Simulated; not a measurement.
**Density-of-states calculation, with input and output: BaThO₃**

The run: density-of-states calculation of BaThO₃ (5 atoms in the cell). Method and program: DFT PBE+U by linear response, scalar-relativistic, plane waves, PAW, no spin polarisation.

It belongs to a series of runs on one base structure; here: U by linear-response.

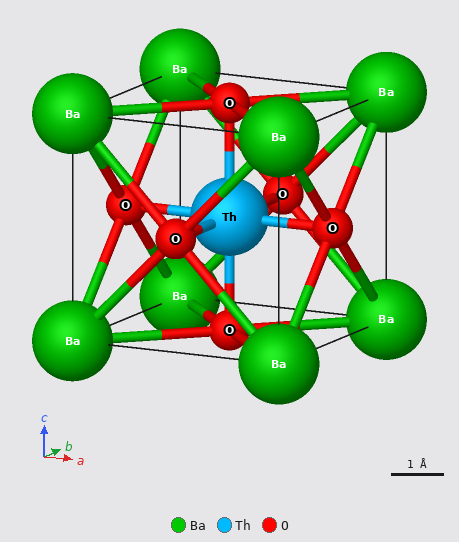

The input geometry (ball-and-stick view of the cell of the calculation, seen at an oblique angle).

Input file:
```yaml
crystal:
  lattice:
    - [4.4800017937, 0.0, 0.0]
    - [0.0, 4.4800017937, 0.0]
    - [0.0, 0.0, 4.4800017937]
  atoms:
    - { symbol: Ba, position: [0.0, 0.0, 0.0] }
    - { symbol: Th, position: [0.5, 0.5, 0.5] }
    - { symbol: O, position: [0.0, 0.5, 0.5] }
    - { symbol: O, position: [0.5, 0.5, 0.0] }
    - { symbol: O, position: [0.5, 0.0, 0.5] }
basis:
  ecutwfc: 420
  ecutrho_ratio: 4
kpoints:
  mp_grid: { grid: [4, 4, 4] }
hamiltonian:
  xc: pbe
  hubbard:
    sites: [{ species: Th, l: f, u_eff: linear-response }]
    lr: { qmesh: [2, 2, 2] }
scf:
  occupations: { method: gaussian, width: 0.05 }
output:
  forces: true
  stress: true
  eigenvalues: true
  populations: true
  hubbard: { sites: [{ species: Th, l: f }] }
  dos: { projected: true, de: 0.02 }
  write_density: true
  write_potential: true
  elf: true
  volumetric_format: npy
```

Run on 8 threads of Arm Neoverse V1, 24 GiB of memory available, shared host.

Run as:
```bash
dft run input.yaml --threads 8 --pin off --max-ram 12288MiB --backend cpu --events-out ev --progress --plain --runs-dir out
```

Log:
```
Warning: output.stress: scf.convergence.dr2_threshold = 1e-7 eV (the SCF's general default) is looser than the 5e-10 eV advised for a printed stress (1e-10 eV for each atom of the cell: 5). What an SCF threshold leaves in a stress goes as its square root, and in the free energy as the threshold itself, and one threshold admits the most on a small cell: of the crystals measured, under no hybrid functional and no lock of the moments, on runs that ended without the residual-converged pass, on stresses that held no estimate of that error, the worst erred by over 100 MPa in a component at 1e-7 eV an atom and by under 5 at 1e-10. Set scf.convergence.dr2_threshold to 5e-10 eV or tighter. The threshold is an SCF's pass mark: one that does not reach it within its budget of iterations ends unconverged, or closes short of it on a stop that the run arms, and scf.convergence.dr2_threshold's page says what that costs each kind of run
Ba: projections on atomic orbitals take those of the free atom [Kr 4d10] 5s2 5p6 6s2, of charge +0.00 (hamiltonian.pseudopotentials.projection_atoms); the dataset's partial waves leave at most 9.7e-6 of an orbital's norm unspanned inside its sphere
Th: projections on atomic orbitals take those of the free atom [Xe 4f14 5d10] 5f0 6s2 6p6 6d2 7s2, of charge +0.00 (hamiltonian.pseudopotentials.projection_atoms); the dataset's partial waves leave at most 9.8e-5 of an orbital's norm unspanned inside its sphere
O: projections on atomic orbitals take those of the free atom [He] 2s2 2p4, of charge +0.00 (hamiltonian.pseudopotentials.projection_atoms); the dataset's partial waves leave at most 1.9e-8 of an orbital's norm unspanned inside its sphere
Engine: dft, aarch64-unknown-linux-gnu
Pseudopotentials: kind: paw
Pseudopotential: Ba, paw, valence charge 10, recommended cutoff 420 eV (normal), Ba.paw
Pseudopotential: Th, paw, valence charge 12, recommended cutoff 420 eV (normal), Th.paw
Pseudopotential: O, paw, valence charge 6, recommended cutoff 420 eV (normal), O.paw
Functional definition: PBE
  parameter kappa = 0.804
  parameter beta = 0.06672455060314922
  exchange = pbe_x(kappa = kappa, mu = beta*pi^2/3)
  correlation = pbe_c(beta = beta)
davidson cushion auto → on  (block headroom 5 < Hubbard manifold empty extent 7; pin scf.eigensolver.cushion to override)
LR-U cycle 1: input U_eff = [0.000] eV
Crystal: 5 atoms, lattice volume = 89.916 Å³
Basis set: ecut = 420 eV, 1791 PW (Γ), exchange–correlation on 60×60×60 points (8 copies of the dense FFT grid, shifted against one another)
Bands: 25, of which v1, the nominal top of the filled ones, is band 20 counted from 1 (19 counted from 0)
Symmetry: 48 space group operations
Space group: Pm-3m (ITA 221), of the structure as read, at distance tolerance 4.5e-5 Å
k-points: 10 of 64
Non-local potential: Ba, projectors of the file, l = 0: 3, l = 1: 2, l = 2: 2, l = 3: 2
Non-local potential: Th, projectors of the file, l = 0: 3, l = 1: 2, l = 2: 2, l = 3: 3
Non-local potential: O, projectors of the file, l = 0: 2, l = 1: 2, l = 2: 1
PAW form: soft (Blöchl's): semilocal exchange-correlation on the pseudo side does not see the compensation charge
PAW one-centre angular grid: Ba, 194 points (default); XC on 64 Gauss nodes
PAW one-centre angular grid: Th, 590 points (default); XC on 64 Gauss nodes
PAW one-centre angular grid: O, 110 points (default); XC on 64 Gauss nodes
Initial density: superposition of atomic densities (chi_scale 0.1, normalization cell, long waves of neutral atoms under a Hubbard term (reshape's long-wave potential 0.00 eV rms, cloud 2.81 Å wide))
Initial wavefunctions: pseudopotential atomic-orbital guess
Functional: x = pbe(κ = 0.804, μ = 0.2195149727645171), c = pbe(β = 0.06672455060314922)
iter 1 solved again at ethr=5.83e-3 eV; its pass at ethr=1.00e-1 eV (dr2=2.33e0 eV) is discarded
SCF iter   1: F=—  HF=-20894.638491 eV  |F-HF|=—  |Δ(HF+E_count)|=         —  Δρ=5.40e-2  dr2=2.49e0  ethr=5.83e-3  ⟨swp⟩=7.7  Hψ=1606  notcnv=0
preconditioner: auto → Resta (q_TF=auto, 2.384 Å⁻¹)  ε∞=4.4  [insulator: Δε(μ)=3.379 eV  Ē_g=12.806 eV  σ=0.050 eV  W_gap=1.00  n_scr=18 (ndim 8)  ℏωp=23.5 eV  f_vac=0.000  D(μ)=0.00/eV (n_scr^D=0)  ε∞_Penn≈4.4]
SCF iter   2: F=—  HF=-20894.244255 eV  |F-HF|=—  |Δ(HF+E_count)|=   3.94e-1  Δρ=2.48e-2  dr2=6.38e-1  ethr=5.83e-3  ⟨swp⟩=6.2  Hψ=708  notcnv=0  defer=4
SCF iter   3: F=—  HF=-20894.194091 eV  |F-HF|=—  |Δ(HF+E_count)|=   5.02e-2  Δρ=1.41e-2  dr2=1.63e-1  ethr=1.60e-3  ⟨swp⟩=6.3  Hψ=682  notcnv=0  defer=3
iter 4 solved again at ethr=1.35e-5 eV; its pass at ethr=4.06e-4 eV (dr2=5.40e-3 eV) is discarded
SCF iter   4: F=—  HF=-20894.211279 eV  |F-HF|=—  |Δ(HF+E_count)|=   1.72e-2  Δρ=2.85e-3  dr2=4.97e-3  ethr=1.35e-5  ⟨swp⟩=5.6  Hψ=1631  notcnv=0  defer=1
SCF iter   5: F=—  HF=-20894.216096 eV  |F-HF|=—  |Δ(HF+E_count)|=   4.82e-3  Δρ=6.37e-4  dr2=4.70e-4  ethr=1.24e-5  ⟨swp⟩=4.7  Hψ=698  notcnv=0  defer=1
SCF iter   6: F=—  HF=-20894.216622 eV  |F-HF|=—  |Δ(HF+E_count)|=   5.25e-4  Δρ=1.34e-4  dr2=2.21e-5  ethr=1.18e-6  ⟨swp⟩=3.8  Hψ=651  notcnv=0  defer=1
SCF iter   7: F=—  HF=-20894.216656 eV  |F-HF|=—  |Δ(HF+E_count)|=   3.46e-5  Δρ=3.69e-5  dr2=1.30e-6  ethr=5.53e-8  ⟨swp⟩=4.8  Hψ=793  notcnv=0
SCF iter   8: F=—  HF=-20894.216657 eV  |F-HF|=—  |Δ(HF+E_count)|=   1.10e-6  Δρ=7.74e-6  dr2=5.26e-8  ethr=3.26e-9  ⟨swp⟩=4.2  Hψ=725  notcnv=0
SCF iter   9: F=—  HF=-20894.216657 eV  |F-HF|=—  |Δ(HF+E_count)|=   3.86e-8  Δρ=3.51e-6  dr2=1.26e-8  ethr=1.31e-10  ⟨swp⟩=4.7  Hψ=791  notcnv=0
SCF iter  10: F=—  HF=-20894.216657 eV  |F-HF|=—  |Δ(HF+E_count)|=   1.07e-9  Δρ=1.52e-6  dr2=1.96e-9  ethr=3.15e-11  ⟨swp⟩=4.3  Hψ=679  notcnv=0
SCF iter  11: F=—  HF=-20894.216657 eV  |F-HF|=—  |Δ(HF+E_count)|=  1.49e-10  Δρ=4.49e-7  dr2=1.95e-10  ethr=4.91e-12  ⟨swp⟩=3.3  Hψ=579  notcnv=0
SCF iter  12: F=-20894.216657 eV  HF=-20894.216657 eV  |F-HF|=3.64e-12  |Δ(HF+E_count)|=  1.82e-11  Δρ=4.77e-8  dr2=2.85e-12  ethr=1.00e-12  ⟨swp⟩=4.4  Hψ=651  notcnv=0
SCF 1 converged in 12 iterations: F = -20894.216657 eV  dr2 = 2.85e-12
  greatest PAW one-centre occupation: 0.980 electrons in one spin orbital (limit 2), on the Th atom at site 1 (counted from 0), in its partial waves of l = 0
LR-U reference ψ shed before the perturbed-orbit SCFs — 0.01 GiB of wavefunction and exchange-operator storage released
NSCF: frozen V_eff on 10 k-points
NSCF: frozen V_eff on 36 k-points
DFPT response loops at q = (0, 0, -0.5) (fractional): preconditioner auto → Resta (q_TF=auto, 2.384 Å⁻¹)  ε∞=4.5 (no band partly filled); β = 1.00, the filter's whole step (`scf.mixing.beta` (0.50) is not read by the response loops at its default; to damp them type it under 1.00, their step now; it binds the ground state too); Broyden in place of MSR1
NSCF: frozen V_eff on 36 k-points
DFPT response loops at q = (0, -0.5, -0.5) (fractional): mixed as the last ones told, above
NSCF: frozen V_eff on 10 k-points
DFPT response loops at q = (0, 0, 0) (fractional): preconditioner auto → none (the input reference at scf.mixing.eps_inf says where Resta's filter doesn't serve); β = 0.50; Broyden in place of MSR1
NSCF: frozen V_eff on 20 k-points
DFPT response loops at q = (-0.5, -0.5, -0.5) (fractional): preconditioner auto → Resta (q_TF=auto, 2.384 Å⁻¹)  ε∞=4.5 (no band partly filled); β = 1.00, the filter's whole step (`scf.mixing.beta` (0.50) is not read by the response loops at its default; to damp them type it under 1.00, their step now; it binds the ground state too); Broyden in place of MSR1
LR-U cycle 1: largest |computed − input| of the U and V asked for = 2.4711 eV
LR-U result after 1 cycle(s), on the 2×2×2 q mesh at shift [0, 0, 0]:
  orbit [1]: n₀ = 0.9290, χ₀ = -0.1862 eV⁻¹, χ = -0.1275 eV⁻¹, U = 2.471 eV (written back: yes)
  q = [0.0000, 0.0000, 0.0000], weight 0.1250: sites [1] shifted on 10 pairs of k-points with 25 bands, 6 passes, the loops' stops and last bands leave some 4.1e-5 eV⁻¹ in χ
  q = [0.0000, 0.0000, -0.5000], weight 0.3750: sites [1] shifted on 18 pairs of k-points with 25 bands, 5 passes, the loops' stops and last bands leave some 4.2e-5 eV⁻¹ in χ
  q = [0.0000, -0.5000, -0.5000], weight 0.3750: sites [1] shifted on 18 pairs of k-points with 25 bands, 5 passes, the loops' stops and last bands leave some 4.2e-5 eV⁻¹ in χ
  q = [-0.5000, -0.5000, -0.5000], weight 0.1250: sites [1] shifted on 10 pairs of k-points with 25 bands, 4 passes, the loops' stops and last bands leave some 4.2e-5 eV⁻¹ in χ
SCF iter   1: F=—  HF=-20893.430476 eV  |F-HF|=—  |Δ(HF+E_count)|=         —  Δρ=4.89e-2  dr2=1.73e0  ethr=3.10e-3  ⟨swp⟩=6.9  Hψ=1390  notcnv=0
preconditioner: auto → Resta (q_TF=auto, 2.384 Å⁻¹)  ε∞=4.2  [insulator: Δε(μ)=3.153 eV  Ē_g=13.087 eV  σ=0.050 eV  W_gap=1.00  n_scr=18 (ndim 8)  ℏωp=23.5 eV  f_vac=0.000  D(μ)=0.00/eV (n_scr^D=0)  ε∞_Penn≈4.2]
SCF iter   2: F=—  HF=-20893.240712 eV  |F-HF|=—  |Δ(HF+E_count)|=   1.90e-1  Δρ=2.34e-2  dr2=5.25e-1  ethr=3.10e-3  ⟨swp⟩=3.1  Hψ=482  notcnv=0  defer=10
SCF iter   3: F=—  HF=-20893.235621 eV  |F-HF|=—  |Δ(HF+E_count)|=   5.09e-3  Δρ=1.55e-2  dr2=1.55e-1  ethr=1.31e-3  ⟨swp⟩=3.3  Hψ=462  notcnv=0  defer=10
SCF iter   4: F=—  HF=-20893.232180 eV  |F-HF|=—  |Δ(HF+E_count)|=   3.44e-3  Δρ=2.49e-3  dr2=5.36e-3  ethr=3.87e-4  ⟨swp⟩=3.0  Hψ=432  notcnv=0  defer=10
SCF iter   5: F=—  HF=-20893.237698 eV  |F-HF|=—  |Δ(HF+E_count)|=   5.52e-3  Δρ=4.42e-4  dr2=1.63e-4  ethr=1.34e-5  ⟨swp⟩=2.7  Hψ=497  notcnv=0  defer=10
SCF iter   6: F=—  HF=-20893.237976 eV  |F-HF|=—  |Δ(HF+E_count)|=   2.78e-4  Δρ=1.21e-4  dr2=1.62e-5  ethr=4.08e-7  ⟨swp⟩=2.2  Hψ=425  notcnv=0  defer=10
SCF iter   7: F=—  HF=-20893.238007 eV  |F-HF|=—  |Δ(HF+E_count)|=   3.07e-5  Δρ=2.41e-5  dr2=6.47e-7  ethr=4.04e-8  ⟨swp⟩=2.1  Hψ=398  notcnv=0  defer=10
SCF iter   8: F=-20893.238007 eV  HF=-20893.238007 eV  |F-HF|=9.64e-9  |Δ(HF+E_count)|=   7.78e-7  Δρ=3.52e-6  dr2=9.47e-9  ethr=2.50e-10  ⟨swp⟩=16.3  Hψ=2489  notcnv=0
SCF 2 converged in 8 iterations: F = -20893.238007 eV  dr2 = 9.47e-9
SCF converged after 8 iterations
Free energy (F): -20893.238007 eV
Harris-Foulkes:  -20893.238007 eV  (|F-HF|=9.64e-9)
Internal energy: -20893.238007 eV  (E = F + TS)
E sigma→0 (E₀):  -20893.238007 eV
Fermi energy:    11.869004 eV
--- Per-component energies (eV) ---
  E_band       = -14.531215
  E_kinetic    = 932.040094
  E_local      = -1750.932863  (includes V_loc(G=0)·N_el)
  E_nonlocal   = 359.745414
  E_hartree    = 617.982262
  E_xc         = -784.664003
  E_vxc        = -603.514044  (∫ρ·V_xc dr)
  E_hubbard    = 0.914036  (on-site DFT+U / exact-exchange correction)
  E_vhub       = 0.835436  (the Hubbard potential's part of the band-sum identity)
  E_paw        = -17748.122528  (= ΣΔE_a)
  E_vpaw       = -188.678938  (= ΣTr[D̂ρ^β])
  E_aug_tail   = 0.007333  (compensation charges beyond the density's cutoff)
  E_ewald      = -2520.207752
  E_smearing   = -0.000000  (= −TS)
  E_closure    = 0.000000  (closes the sum)
  Σ components = -20893.238007   (vs F -20893.238007, Δ=0.00e0)
--- Forces (eV/Å), atoms counted from 1 ---
  atom   1  Ba    -0.00000000     0.00000000    -0.00000000
  atom   2  Th     0.00000000     0.00000000    -0.00000000
  atom   3  O      0.00000000     0.00000000     0.00000000
  atom   4  O     -0.00000000     0.00000000     0.00000000
  atom   5  O     -0.00000000    -0.00000000    -0.00000000
  max |Σ_I F_I| component: 1.08e-29 eV/Å
--- Stress (GPa, compression-positive) ---
       11.605380       0.000000       0.000000
        0.000000      11.605380       0.000000
        0.000000       0.000000      11.605380
  P = ⅓ Tr σ = 11.6054 GPa (116.054 kbar)
--- Band table (eV; the first three rows and the last of 10) ---
  k-point 0: bands = ["-26.0581", "-16.8715", "-6.4781", "-6.4781", "-6.2286", "-4.9992", "-4.9992", "-4.9992", "-1.9086", "-1.9086", "-1.9086", "8.2772", "8.2772", "8.2772", "8.3495", "8.3495", "8.3495", "10.3797", "10.3797", "10.3797", "13.3579", "13.3579", "13.5711", "13.7825", "13.7825"]
  k-point 1: bands = ["-26.0495", "-16.8650", "-7.6816", "-6.4720", "-6.3750", "-4.9627", "-4.9627", "-2.9805", "-1.9293", "-1.9293", "-1.8500", "7.8278", "8.0197", "8.0352", "8.0352", "8.1838", "8.1838", "8.8931", "10.2787", "10.2787", "14.0236", "14.0441", "14.1108", "14.7301", "14.7301"]
  k-point 2: bands = ["-26.0412", "-16.8585", "-8.3047", "-6.4659", "-6.4446", "-4.9252", "-4.9252", "-1.9514", "-1.9514", "-1.9015", "-1.2469", "6.6792", "7.7979", "7.8559", "7.8559", "7.9724", "7.9943", "7.9943", "10.2017", "10.2017", "14.7817", "14.8048", "14.9802", "15.0512", "16.1737"]
  k-point 9: bands = ["-26.0082", "-16.8225", "-8.2911", "-8.2911", "-8.2911", "-2.2179", "-2.2179", "-2.2179", "-1.1676", "-1.1676", "-1.1676", "6.3576", "6.3576", "6.9510", "6.9510", "6.9510", "7.4031", "9.2381", "9.2381", "9.2381", "14.3042", "14.3042", "14.3042", "15.9892", "16.8665"]
Occupation matrices written to [file]
--- Löwdin populations: 5 sites ---
  site symbol       q [e]
     0     Ba      8.1585
     1     Th     11.4077
     2      O      6.7072
     3      O      6.7072
     4      O      6.7072
  spilling = 0.007807 (of n_electrons = 40.000000)
--- Occupation matrices: 1 shell (run DFT+U table (all-electron-ortho-atomic); ε = 1.10e-3) ---
  Th1 f_5F: site group Oh (m-3m)
  Th1 f_5F -      Tr n = 0.4017  λ = 0.002 0.037 0.037 0.037 0.096 0.096 0.096  [xyz 1.00 (A2u 1.00) A2u(1.00) | 3× z(x2-y2) 0.33 (T2u 1.00) T2u(1.00) | 3× z3 0.33 (T1u 1.00) T1u(1.00)]
  Tr n, λ and their labels are of the run-group-symmetrised matrices; stabiliser: 96 of 96 elements of G0×{1,Θ} (closed), max defect 4.0e-16 at τ = 2.3e-4
```

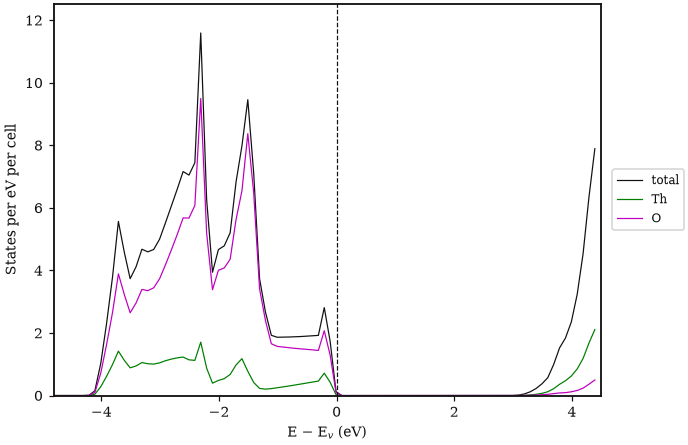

Density of states (projected on Löwdin-orthogonalised atomic shells), with energies from the valence-band top. There is a gap of 2.98 eV on the k-point mesh.

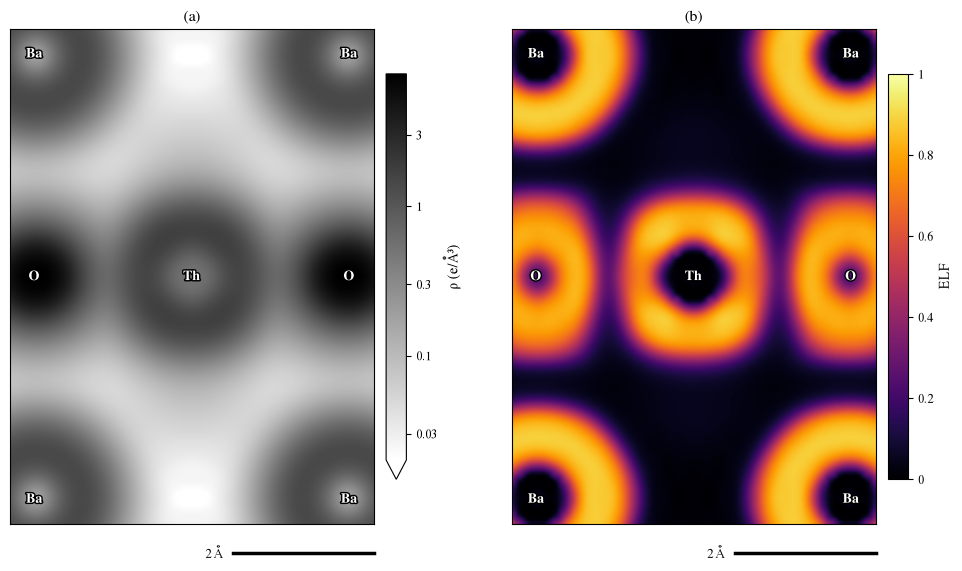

(a) valence electron density; (b) electron localisation function on the (011) plane of the conventional cell. The plane passes through Ba, Th and O nuclei. Th–O (2.24 Å): the density is about 0.73 e/Å³ at the midpoint; the ELF is about 0.35 at the midpoint. Ba–O (3.17 Å): ρ is about 0.1 e/Å³ halfway; the ELF is about 0.05 at the midpoint, as expected for ionic bonding with no shared pair. Away from the nuclei the density in this plane falls to 0.02 e/Å³ at its lowest. The strong features right at Ba and Th lie inside the PAW spheres (semicore, d or f shells) and say nothing about bonding. In a PAW calculation such maps are meaningful between the atoms, not at the nuclei.

Summary:

| quantity | value |
| --- | --- |
| outcome | converged |
| space group (tolerance 0.01 Å) | Pm-3m (221) |
| electrons treated | 40 |
| free energy | −20893.2380 eV |
| Fermi energy | 11.869 eV |
| gap on the k-point mesh | 2.98 eV |
| pressure | 11.61 GPa |
| largest force (length of the vector) | under 0.001 eV/Å |
| wall time | 6.4 s (CPU time 39 s) |
| peak memory | 0.58 GiB |

Remarks:

The program warns: the SCF threshold is looser than advised for the printed stress. Spin–orbit coupling is left out, which matters for Th. The cell is under a pressure of 11.6 GPa at this level, so it is not at its equilibrium volume.
